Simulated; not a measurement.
# How bonds meet in amorphous 92HfO₂–8Al₂O₃ (mol %)

Amorphous 92HfO₂–8Al₂O₃ (mol %) at 7.90 g/cm³. 76 atoms were melted at 5000 K with the pair potential of Pedone and co-workers (2006) and cooled to 300 K at 50 K/ps; then Hf took the place of Zr. After that the atoms were relaxed with PBE in the fixed cell. The density was set from the start. At this density PBE finds a pressure of −4.0 GPa: the cell would rather shrink.

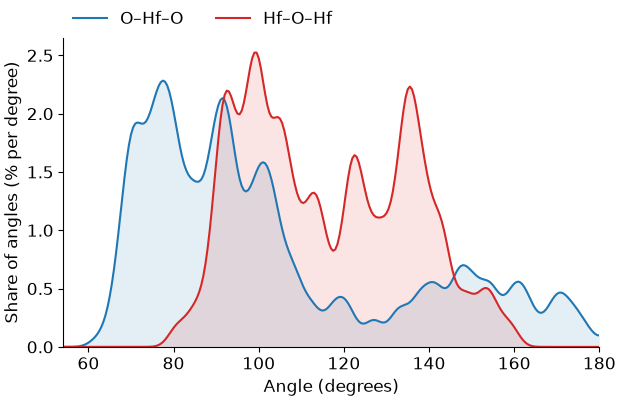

The O–Hf–O angles average 102.9° with a standard deviation of 30.4°; 16 of the 22 Hf atoms have six neighbours and 6 seven, counted to 2.9 Å. The Hf–O–Hf angles average 116.0° with a standard deviation of 19.3°. The curves are smoothed by 2°.

Values given without a source come from calculations.

The run (relaxation of atoms, PBE, Hf11Al2O25, 76 atoms, k-mesh 1×1×1, cutoff 420 eV) took 11 min on 4 threads of AMD EPYC (Zen 3), shared host.
